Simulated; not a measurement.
**Molecular dynamics, with input and output: GaH3O (part 1 of 3)**

System: GaH3O.
Method: UHF/def2-SVPD.

It belongs to a series of runs on one base structure; here: dynamics from the highest image of the converged band. Figures and captions count atoms from 1; the log counts them from 0 in places.

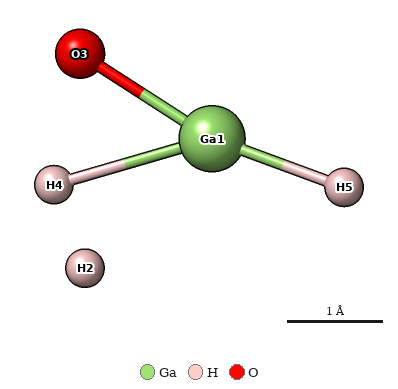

*The structure as given in the input (ball-and-stick view, seen at a tilt; atoms are numbered from 1 in the order of the input). Sticks mark near contacts.*

## Input
```yaml
crystal:
  periodic: [false, false, false]
  atoms:
    - { symbol: Ga, position_ang: [0.157806, 0.21517, 0.65123] }
    - { symbol: H, position_ang: [-0.82227, -0.048815, -1.061645] }
    - { symbol: O, position_ang: [1.182697, -0.759023, -0.276779] }
    - { symbol: H, position_ang: [0.010361, -0.480828, -1.034066] }
    - { symbol: H, position_ang: [-0.528594, 1.073495, 1.721259] }
magnetization:
  spin_polarized: true
basis:
  gaussian: { orbitals: def2-SVPD }
hamiltonian:
  xc: hf
md:
  timestep: 0.5
  n_steps: 200
  ensemble: nve
  temperature: 300.0
  initial_velocities: maxwell_boltzmann
  seed: 4017
```

Machine: 2 threads of Arm Neoverse N1, 16 GiB of memory available, shared host.

Launch command:
```bash
dft run input.yaml --threads 2 --pin off --max-ram 3072MiB --backend cpu --events-out ev --progress --plain --runs-dir out
```

## Output
```
Engine: dft, aarch64-unknown-linux-gnu
Functional definition: HF
  exchange = exact_x
  correlation = 0
875 factors; integrals over basis functions are off by at most 3.4e-4 eV
mean field evaluation 1: about -54401.1823 eV, gradient 3.6e1 eV
mean field evaluation 2: about -54401.1837 eV, gradient 3.6e1 eV
mean field evaluation 4: about -54407.0179 eV, gradient 2.6e0 eV
mean field evaluation 8: about -54407.0730 eV, gradient 5.2e-2 eV
mean field evaluation 16: about -54402.3451 eV, gradient 4.2e0 eV
mean field -54407.07298199 eV, -1999.4230536495 hartree, gradient 6.6e-5 eV, S^2 0.000000; 0 other end points of the search recorded, 0 dependent functions left out
the calculation of the forces begins
reference -54407.07298199 eV, -1999.4230536495 hartree; 21, 21 occupied and 64, 64 virtual orbitals, 875 factors
md step     0: t =     0.00 fs  T =   300.0 K  F+E_penalty+E_count = -54407.07298199 eV  E_kin = 0.116334 eV  conserved = -54406.95664799 eV  (56 SCF iters)
these checks for a lower state are left out or cut short: starts, cluster_reference, orbital_swaps, neighbouring_geometries, increment
875 factors; integrals over basis functions are off by at most 3.1e-4 eV
mean field evaluation 32: about -54407.0691 eV, gradient 1.3e0 eV
mean field -54407.07347860 eV, -1999.4230718997 hartree, gradient 1.7e-5 eV, S^2 0.000000; 0 other end points of the search recorded, 0 dependent functions left out
the calculation of the forces begins
reference -54407.07347860 eV, -1999.4230718997 hartree; 21, 21 occupied and 64, 64 virtual orbitals, 875 factors
md step     1: t =     0.50 fs  T =   301.3 K  F+E_penalty+E_count = -54407.07347860 eV  E_kin = 0.116831 eV  conserved = -54406.95664752 eV  (31 SCF iters)
[... from here on the SCF iterations and repeated set-up lines of each step are left out, up to the last step ...]
md step     2: t =     1.00 fs  T =   305.6 K  F+E_penalty+E_count = -54407.07511750 eV  E_kin = 0.118498 eV  conserved = -54406.95661951 eV  (31 SCF iters)
md step     3: t =     1.50 fs  T =   314.2 K  F+E_penalty+E_count = -54407.07840532 eV  E_kin = 0.121836 eV  conserved = -54406.95656971 eV  (31 SCF iters)
md step     4: t =     2.00 fs  T =   329.3 K  F+E_penalty+E_count = -54407.08420559 eV  E_kin = 0.127699 eV  conserved = -54406.95650682 eV  (30 SCF iters)
md step     5: t =     2.50 fs  T =   353.7 K  F+E_penalty+E_count = -54407.09360806 eV  E_kin = 0.137163 eV  conserved = -54406.95644475 eV  (32 SCF iters)
md step     6: t =     3.00 fs  T =   390.2 K  F+E_penalty+E_count = -54407.10772262 eV  E_kin = 0.151318 eV  conserved = -54406.95640441 eV  (31 SCF iters)
md step     7: t =     3.50 fs  T =   440.9 K  F+E_penalty+E_count = -54407.12737370 eV  E_kin = 0.170960 eV  conserved = -54406.95641343 eV  (31 SCF iters)
md step     8: t =     4.00 fs  T =   506.0 K  F+E_penalty+E_count = -54407.15270805 eV  E_kin = 0.196209 eV  conserved = -54406.95649937 eV  (32 SCF iters)
md step     9: t =     4.50 fs  T =   583.2 K  F+E_penalty+E_count = -54407.18282469 eV  E_kin = 0.226153 eV  conserved = -54406.95667207 eV  (32 SCF iters)
md step    10: t =     5.00 fs  T =   667.4 K  F+E_penalty+E_count = -54407.21569482 eV  E_kin = 0.258800 eV  conserved = -54406.95689496 eV  (32 SCF iters)
md step    11: t =     5.50 fs  T =   752.3 K  F+E_penalty+E_count = -54407.24877600 eV  E_kin = 0.291712 eV  conserved = -54406.95706380 eV  (31 SCF iters)
md step    12: t =     6.00 fs  T =   834.3 K  F+E_penalty+E_count = -54407.28055944 eV  E_kin = 0.323519 eV  conserved = -54406.95704003 eV  (32 SCF iters)
md step    13: t =     6.50 fs  T =   917.2 K  F+E_penalty+E_count = -54407.31245608 eV  E_kin = 0.355681 eV  conserved = -54406.95677497 eV  (32 SCF iters)
md step    14: t =     7.00 fs  T =  1012.8 K  F+E_penalty+E_count = -54407.34918367 eV  E_kin = 0.392734 eV  conserved = -54406.95644962 eV  (33 SCF iters)
md step    15: t =     7.50 fs  T =  1133.3 K  F+E_penalty+E_count = -54407.39587000 eV  E_kin = 0.439472 eV  conserved = -54406.95639824 eV  (31 SCF iters)
md step    16: t =     8.00 fs  T =  1280.2 K  F+E_penalty+E_count = -54407.45320925 eV  E_kin = 0.496436 eV  conserved = -54406.95677296 eV  (31 SCF iters)
md step    17: t =     8.50 fs  T =  1439.1 K  F+E_penalty+E_count = -54407.51541294 eV  E_kin = 0.558072 eV  conserved = -54406.95734049 eV  (32 SCF iters)
md step    18: t =     9.00 fs  T =  1588.4 K  F+E_penalty+E_count = -54407.57367117 eV  E_kin = 0.615954 eV  conserved = -54406.95771720 eV  (32 SCF iters)
md step    19: t =     9.50 fs  T =  1712.7 K  F+E_penalty+E_count = -54407.62187502 eV  E_kin = 0.664161 eV  conserved = -54406.95771436 eV  (31 SCF iters)
md step    20: t =    10.00 fs  T =  1810.9 K  F+E_penalty+E_count = -54407.65963083 eV  E_kin = 0.702217 eV  conserved = -54406.95741349 eV  (32 SCF iters)
md step    21: t =    10.50 fs  T =  1893.4 K  F+E_penalty+E_count = -54407.69124306 eV  E_kin = 0.734221 eV  conserved = -54406.95702169 eV  (32 SCF iters)
md step    22: t =    11.00 fs  T =  1975.0 K  F+E_penalty+E_count = -54407.72259447 eV  E_kin = 0.765860 eV  conserved = -54406.95673469 eV  (32 SCF iters)
md step    23: t =    11.50 fs  T =  2066.5 K  F+E_penalty+E_count = -54407.75803971 eV  E_kin = 0.801361 eV  conserved = -54406.95667907 eV  (32 SCF iters)
md step    24: t =    12.00 fs  T =  2169.9 K  F+E_penalty+E_count = -54407.79834871 eV  E_kin = 0.841452 eV  conserved = -54406.95689667 eV  (32 SCF iters)
md step    25: t =    12.50 fs  T =  2276.4 K  F+E_penalty+E_count = -54407.84007133 eV  E_kin = 0.882749 eV  conserved = -54406.95732253 eV  (32 SCF iters)
md step    26: t =    13.00 fs  T =  2369.7 K  F+E_penalty+E_count = -54407.87667838 eV  E_kin = 0.918921 eV  conserved = -54406.95775710 eV  (31 SCF iters)
md step    27: t =    13.50 fs  T =  2434.1 K  F+E_penalty+E_count = -54407.90179272 eV  E_kin = 0.943897 eV  conserved = -54406.95789530 eV  (32 SCF iters)
md step    28: t =    14.00 fs  T =  2466.0 K  F+E_penalty+E_count = -54407.91380579 eV  E_kin = 0.956285 eV  conserved = -54406.95752110 eV  (32 SCF iters)
md step    29: t =    14.50 fs  T =  2480.7 K  F+E_penalty+E_count = -54407.91878822 eV  E_kin = 0.961971 eV  conserved = -54406.95681721 eV  (32 SCF iters)
md step    30: t =    15.00 fs  T =  2503.9 K  F+E_penalty+E_count = -54407.92735630 eV  E_kin = 0.970970 eV  conserved = -54406.95638644 eV  (31 SCF iters)
md step    31: t =    15.50 fs  T =  2550.8 K  F+E_penalty+E_count = -54407.94580594 eV  E_kin = 0.989151 eV  conserved = -54406.95665532 eV  (32 SCF iters)
md step    32: t =    16.00 fs  T =  2611.7 K  F+E_penalty+E_count = -54407.97008671 eV  E_kin = 1.012748 eV  conserved = -54406.95733883 eV  (32 SCF iters)
md step    33: t =    16.50 fs  T =  2661.4 K  F+E_penalty+E_count = -54407.98985499 eV  E_kin = 1.032056 eV  conserved = -54406.95779914 eV  (32 SCF iters)
md step    34: t =    17.00 fs  T =  2682.0 K  F+E_penalty+E_count = -54407.99776798 eV  E_kin = 1.040039 eV  conserved = -54406.95772898 eV  (117 SCF iters)
md step    35: t =    17.50 fs  T =  2674.5 K  F+E_penalty+E_count = -54407.99439317 eV  E_kin = 1.037115 eV  conserved = -54406.95727775 eV  (32 SCF iters)
md step    36: t =    18.00 fs  T =  2655.0 K  F+E_penalty+E_count = -54407.98633167 eV  E_kin = 1.029566 eV  conserved = -54406.95676562 eV  (31 SCF iters)
md step    37: t =    18.50 fs  T =  2643.1 K  F+E_penalty+E_count = -54407.98139808 eV  E_kin = 1.024951 eV  conserved = -54406.95644718 eV  (32 SCF iters)
md step    38: t =    19.00 fs  T =  2651.2 K  F+E_penalty+E_count = -54407.98452401 eV  E_kin = 1.028078 eV  conserved = -54406.95644617 eV  (31 SCF iters)
md step    39: t =    19.50 fs  T =  2679.1 K  F+E_penalty+E_count = -54407.99567979 eV  E_kin = 1.038918 eV  conserved = -54406.95676138 eV  (32 SCF iters)
md step    40: t =    20.00 fs  T =  2714.5 K  F+E_penalty+E_count = -54408.00990688 eV  E_kin = 1.052644 eV  conserved = -54406.95726240 eV  (31 SCF iters)
md step    41: t =    20.50 fs  T =  2738.3 K  F+E_penalty+E_count = -54408.01952149 eV  E_kin = 1.061843 eV  conserved = -54406.95767877 eV  (30 SCF iters)
md step    42: t =    21.00 fs  T =  2735.5 K  F+E_penalty+E_count = -54408.01844696 eV  E_kin = 1.060769 eV  conserved = -54406.95767837 eV  (30 SCF iters)
md step    43: t =    21.50 fs  T =  2707.8 K  F+E_penalty+E_count = -54408.00717877 eV  E_kin = 1.050047 eV  conserved = -54406.95713157 eV  (33 SCF iters)
md step    44: t =    22.00 fs  T =  2676.5 K  F+E_penalty+E_count = -54407.99429888 eV  E_kin = 1.037890 eV  conserved = -54406.95640854 eV  (33 SCF iters)
md step    45: t =    22.50 fs  T =  2667.6 K  F+E_penalty+E_count = -54407.99063377 eV  E_kin = 1.034447 eV  conserved = -54406.95618709 eV  (32 SCF iters)
md step    46: t =    23.00 fs  T =  2689.0 K  F+E_penalty+E_count = -54407.99943479 eV  E_kin = 1.042740 eV  conserved = -54406.95669486 eV  (32 SCF iters)
md step    47: t =    23.50 fs  T =  2722.5 K  F+E_penalty+E_count = -54408.01316061 eV  E_kin = 1.055745 eV  conserved = -54406.95741523 eV  (31 SCF iters)
md step    48: t =    24.00 fs  T =  2741.5 K  F+E_penalty+E_count = -54408.02083172 eV  E_kin = 1.063103 eV  conserved = -54406.95772874 eV  (32 SCF iters)
md step    49: t =    24.50 fs  T =  2732.8 K  F+E_penalty+E_count = -54408.01723194 eV  E_kin = 1.059733 eV  conserved = -54406.95749933 eV  (32 SCF iters)
md step    50: t =    25.00 fs  T =  2703.6 K  F+E_penalty+E_count = -54408.00539911 eV  E_kin = 1.048410 eV  conserved = -54406.95698949 eV  (32 SCF iters)
md step    51: t =    25.50 fs  T =  2672.7 K  F+E_penalty+E_count = -54407.99296182 eV  E_kin = 1.036434 eV  conserved = -54406.95652830 eV  (32 SCF iters)
md step    52: t =    26.00 fs  T =  2658.0 K  F+E_penalty+E_count = -54407.98704325 eV  E_kin = 1.030712 eV  conserved = -54406.95633146 eV  (34 SCF iters)
md step    53: t =    26.50 fs  T =  2667.1 K  F+E_penalty+E_count = -54407.99072142 eV  E_kin = 1.034246 eV  conserved = -54406.95647504 eV  (34 SCF iters)
md step    54: t =    27.00 fs  T =  2694.4 K  F+E_penalty+E_count = -54408.00173507 eV  E_kin = 1.044829 eV  conserved = -54406.95690572 eV  (34 SCF iters)
md step    55: t =    27.50 fs  T =  2723.1 K  F+E_penalty+E_count = -54408.01339967 eV  E_kin = 1.055969 eV  conserved = -54406.95743088 eV  (32 SCF iters)
md step    56: t =    28.00 fs  T =  2733.7 K  F+E_penalty+E_count = -54408.01780284 eV  E_kin = 1.060074 eV  conserved = -54406.95772882 eV  (31 SCF iters)
md step    57: t =    28.50 fs  T =  2716.3 K  F+E_penalty+E_count = -54408.01083499 eV  E_kin = 1.053334 eV  conserved = -54406.95750108 eV  (31 SCF iters)
md step    58: t =    29.00 fs  T =  2681.1 K  F+E_penalty+E_count = -54407.99645943 eV  E_kin = 1.039658 eV  conserved = -54406.95680120 eV  (31 SCF iters)
md step    59: t =    29.50 fs  T =  2654.1 K  F+E_penalty+E_count = -54407.98542073 eV  E_kin = 1.029217 eV  conserved = -54406.95620421 eV  (34 SCF iters)
md step    60: t =    30.00 fs  T =  2656.9 K  F+E_penalty+E_count = -54407.98659235 eV  E_kin = 1.030283 eV  conserved = -54406.95630918 eV  (34 SCF iters)
md step    61: t =    30.50 fs  T =  2685.6 K  F+E_penalty+E_count = -54407.99842338 eV  E_kin = 1.041418 eV  conserved = -54406.95700545 eV  (34 SCF iters)
md step    62: t =    31.00 fs  T =  2715.2 K  F+E_penalty+E_count = -54408.01049894 eV  E_kin = 1.052882 eV  conserved = -54406.95761700 eV  (31 SCF iters)
md step    63: t =    31.50 fs  T =  2722.2 K  F+E_penalty+E_count = -54408.01328448 eV  E_kin = 1.055597 eV  conserved = -54406.95768792 eV  (31 SCF iters)
md step    64: t =    32.00 fs  T =  2702.2 K  F+E_penalty+E_count = -54408.00516899 eV  E_kin = 1.047878 eV  conserved = -54406.95729126 eV  (31 SCF iters)
md step    65: t =    32.50 fs  T =  2669.3 K  F+E_penalty+E_count = -54407.99184380 eV  E_kin = 1.035084 eV  conserved = -54406.95675965 eV  (33 SCF iters)
md step    66: t =    33.00 fs  T =  2643.3 K  F+E_penalty+E_count = -54407.98139425 eV  E_kin = 1.025005 eV  conserved = -54406.95638929 eV  (57 SCF iters)
md step    67: t =    33.50 fs  T =  2638.7 K  F+E_penalty+E_count = -54407.97958620 eV  E_kin = 1.023250 eV  conserved = -54406.95633668 eV  (63 SCF iters)
md step    68: t =    34.00 fs  T =  2657.8 K  F+E_penalty+E_count = -54407.98724506 eV  E_kin = 1.030624 eV  conserved = -54406.95662149 eV  (61 SCF iters)
md step    69: t =    34.50 fs  T =  2689.1 K  F+E_penalty+E_count = -54407.99992027 eV  E_kin = 1.042791 eV  conserved = -54406.95712967 eV  (58 SCF iters)
md step    70: t =    35.00 fs  T =  2713.4 K  F+E_penalty+E_count = -54408.00981932 eV  E_kin = 1.052217 eV  conserved = -54406.95760210 eV  (61 SCF iters)
md step    71: t =    35.50 fs  T =  2713.7 K  F+E_penalty+E_count = -54408.01000511 eV  E_kin = 1.052313 eV  conserved = -54406.95769206 eV  (61 SCF iters)
md step    72: t =    36.00 fs  T =  2688.2 K  F+E_penalty+E_count = -54407.99964314 eV  E_kin = 1.042432 eV  conserved = -54406.95721116 eV  (61 SCF iters)
md step    73: t =    36.50 fs  T =  2656.1 K  F+E_penalty+E_count = -54407.98642646 eV  E_kin = 1.029966 eV  conserved = -54406.95646047 eV  (62 SCF iters)
md step    74: t =    37.00 fs  T =  2644.7 K  F+E_penalty+E_count = -54407.98168326 eV  E_kin = 1.025549 eV  conserved = -54406.95613447 eV  (62 SCF iters)
md step    75: t =    37.50 fs  T =  2665.6 K  F+E_penalty+E_count = -54407.99023327 eV  E_kin = 1.033659 eV  conserved = -54406.95657399 eV  (63 SCF iters)
md step    76: t =    38.00 fs  T =  2703.2 K  F+E_penalty+E_count = -54408.00556415 eV  E_kin = 1.048238 eV  conserved = -54406.95732641 eV  (61 SCF iters)
md step    77: t =    38.50 fs  T =  2729.7 K  F+E_penalty+E_count = -54408.01625505 eV  E_kin = 1.058534 eV  conserved = -54406.95772106 eV  (60 SCF iters)
md step    78: t =    39.00 fs  T =  2729.2 K  F+E_penalty+E_count = -54408.01586247 eV  E_kin = 1.058314 eV  conserved = -54406.95754810 eV  (61 SCF iters)
md step    79: t =    39.50 fs  T =  2706.3 K  F+E_penalty+E_count = -54408.00650708 eV  E_kin = 1.049461 eV  conserved = -54406.95704638 eV  (62 SCF iters)
md step    80: t =    40.00 fs  T =  2679.5 K  F+E_penalty+E_count = -54407.99563080 eV  E_kin = 1.039071 eV  conserved = -54406.95656021 eV  (61 SCF iters)
md step    81: t =    40.50 fs  T =  2667.5 K  F+E_penalty+E_count = -54407.99071782 eV  E_kin = 1.034391 eV  conserved = -54406.95632689 eV  (60 SCF iters)
md step    82: t =    41.00 fs  T =  2679.3 K  F+E_penalty+E_count = -54407.99541748 eV  E_kin = 1.038979 eV  conserved = -54406.95643879 eV  (64 SCF iters)
md step    83: t =    41.50 fs  T =  2710.6 K  F+E_penalty+E_count = -54408.00797334 eV  E_kin = 1.051119 eV  conserved = -54406.95685476 eV  (62 SCF iters)
md step    84: t =    42.00 fs  T =  2745.2 K  F+E_penalty+E_count = -54408.02192979 eV  E_kin = 1.064537 eV  conserved = -54406.95739251 eV  (58 SCF iters)
md step    85: t =    42.50 fs  T =  2763.0 K  F+E_penalty+E_count = -54408.02916675 eV  E_kin = 1.071433 eV  conserved = -54406.95773379 eV  (61 SCF iters)
md step    86: t =    43.00 fs  T =  2752.5 K  F+E_penalty+E_count = -54408.02491004 eV  E_kin = 1.067349 eV  conserved = -54406.95756056 eV  (58 SCF iters)
md step    87: t =    43.50 fs  T =  2721.8 K  F+E_penalty+E_count = -54408.01233246 eV  E_kin = 1.055451 eV  conserved = -54406.95688112 eV  (63 SCF iters)
md step    88: t =    44.00 fs  T =  2696.6 K  F+E_penalty+E_count = -54408.00192874 eV  E_kin = 1.045687 eV  conserved = -54406.95624198 eV  (164 SCF iters)
md step    89: t =    44.50 fs  T =  2699.8 K  F+E_penalty+E_count = -54408.00322551 eV  E_kin = 1.046943 eV  conserved = -54406.95628287 eV  (63 SCF iters)
md step    90: t =    45.00 fs  T =  2730.0 K  F+E_penalty+E_count = -54408.01561711 eV  E_kin = 1.058654 eV  conserved = -54406.95696266 eV  (61 SCF iters)
md step    91: t =    45.50 fs  T =  2762.7 K  F+E_penalty+E_count = -54408.02894616 eV  E_kin = 1.071333 eV  conserved = -54406.95761302 eV  (61 SCF iters)
md step    92: t =    46.00 fs  T =  2773.2 K  F+E_penalty+E_count = -54408.03310971 eV  E_kin = 1.075378 eV  conserved = -54406.95773183 eV  (61 SCF iters)
md step    93: t =    46.50 fs  T =  2755.2 K  F+E_penalty+E_count = -54408.02575050 eV  E_kin = 1.068393 eV  conserved = -54406.95735746 eV  (65 SCF iters)
md step    94: t =    47.00 fs  T =  2721.5 K  F+E_penalty+E_count = -54408.01217675 eV  E_kin = 1.055357 eV  conserved = -54406.95682002 eV  (62 SCF iters)
md step    95: t =    47.50 fs  T =  2692.5 K  F+E_penalty+E_count = -54408.00053240 eV  E_kin = 1.044104 eV  conserved = -54406.95642804 eV  (64 SCF iters)
md step    96: t =    48.00 fs  T =  2683.4 K  F+E_penalty+E_count = -54407.99690949 eV  E_kin = 1.040559 eV  conserved = -54406.95635024 eV  (64 SCF iters)
md step    97: t =    48.50 fs  T =  2697.2 K  F+E_penalty+E_count = -54408.00252899 eV  E_kin = 1.045914 eV  conserved = -54406.95661534 eV  (65 SCF iters)
md step    98: t =    49.00 fs  T =  2723.5 K  F+E_penalty+E_count = -54408.01324871 eV  E_kin = 1.056132 eV  conserved = -54406.95711713 eV  (59 SCF iters)
md step    99: t =    49.50 fs  T =  2743.2 K  F+E_penalty+E_count = -54408.02136673 eV  E_kin = 1.063764 eV  conserved = -54406.95760291 eV  (61 SCF iters)
md step   100: t =    50.00 fs  T =  2738.7 K  F+E_penalty+E_count = -54408.01972915 eV  E_kin = 1.062006 eV  conserved = -54406.95772356 eV  (58 SCF iters)
md step   101: t =    50.50 fs  T =  2707.1 K  F+E_penalty+E_count = -54408.00704066 eV  E_kin = 1.049772 eV  conserved = -54406.95726899 eV  (60 SCF iters)
md step   102: t =    51.00 fs  T =  2666.8 K  F+E_penalty+E_count = -54407.99063034 eV  E_kin = 1.034121 eV  conserved = -54406.95650890 eV  (61 SCF iters)
md step   103: t =    51.50 fs  T =  2645.5 K  F+E_penalty+E_count = -54407.98199909 eV  E_kin = 1.025862 eV  conserved = -54406.95613684 eV  (63 SCF iters)
md step   104: t =    52.00 fs  T =  2656.5 K  F+E_penalty+E_count = -54407.98665642 eV  E_kin = 1.030119 eV  conserved = -54406.95653784 eV  (67 SCF iters)
md step   105: t =    52.50 fs  T =  2685.5 K  F+E_penalty+E_count = -54407.99866567 eV  E_kin = 1.041372 eV  conserved = -54406.95729321 eV  (60 SCF iters)
md step   106: t =    53.00 fs  T =  2704.8 K  F+E_penalty+E_count = -54408.00658040 eV  E_kin = 1.048864 eV  conserved = -54406.95771679 eV  (61 SCF iters)
md step   107: t =    53.50 fs  T =  2697.3 K  F+E_penalty+E_count = -54408.00352728 eV  E_kin = 1.045961 eV  conserved = -54406.95756646 eV  (61 SCF iters)
md step   108: t =    54.00 fs  T =  2667.0 K  F+E_penalty+E_count = -54407.99126361 eV  E_kin = 1.034196 eV  conserved = -54406.95706753 eV  (61 SCF iters)
```

Time and hardware: the run behind this (5 atoms in its input) took 5.6 min on 2 threads of Arm Neoverse N1. The machine was shared, so the time is rough. The program was a development build.
